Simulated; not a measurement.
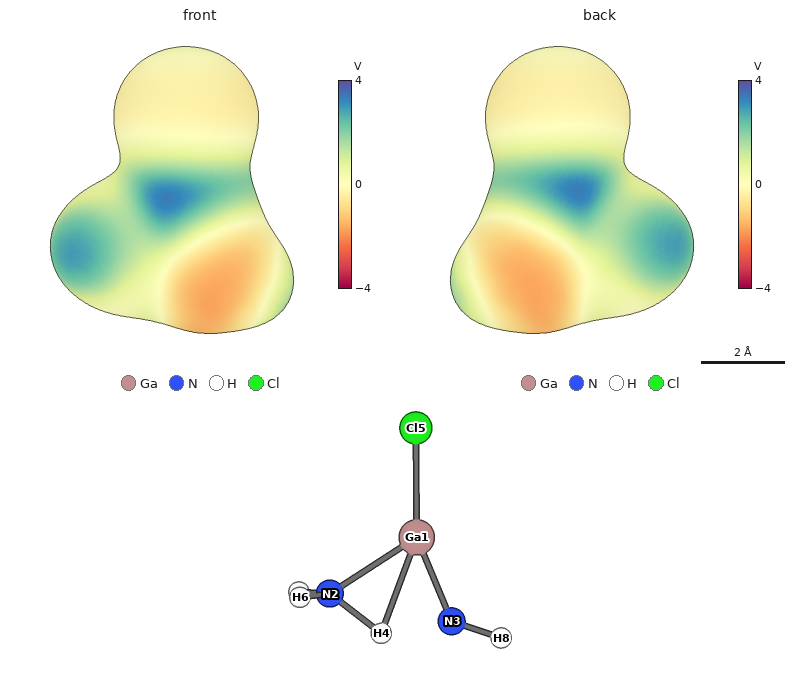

Figure 1: ClGaH4N2. The electrostatic potential painted on the density surface at 0.004 e/bohr³, seen from the front and from behind; the colour scale runs from red (negative) to blue (positive). The bare structure is drawn below in the same view.

A transition-state structure; geometry: PBE0-D4/def2-TZVP.

Method: RKS PBE0-D4/def2-TZVPP.

```xyz
8

Ga   -0.5274    0.5545    0.6561
N     0.9525    0.0894   -0.6057
N    -1.0350   -1.0531    0.1510
H     0.1376   -0.8659   -0.5534
Cl   -0.6021    2.4020    1.6886
H     1.0299    0.5693   -1.4928
H     1.8826   -0.0893   -0.2507
H    -1.8379   -1.6070    0.4069
```

**Which sites attract a positive test charge, and which a negative one?**

A positive charge is drawn to the negative regions and a negative charge to the positive ones. The most negative region (about −1.7 V) lies over N3, the most positive (about +3.3 V) over Ga1. Cl5 shows a σ-hole: about +0.2 V at the tip opposite its bond, against about −0.3 V on its flanks. N3 is a likely acceptor of a hydrogen bond.

Run time: the PBE0-D4/def2-TZVPP run behind this (8 atoms in its input) took 2.7 s (wall time) on 4 threads of Arm Neoverse V1. Command: `dft run in.yaml --threads 4 --pin off --events-out ev --progress --plain --max-ram 9574MiB`. The host was shared, and the program was a development build.
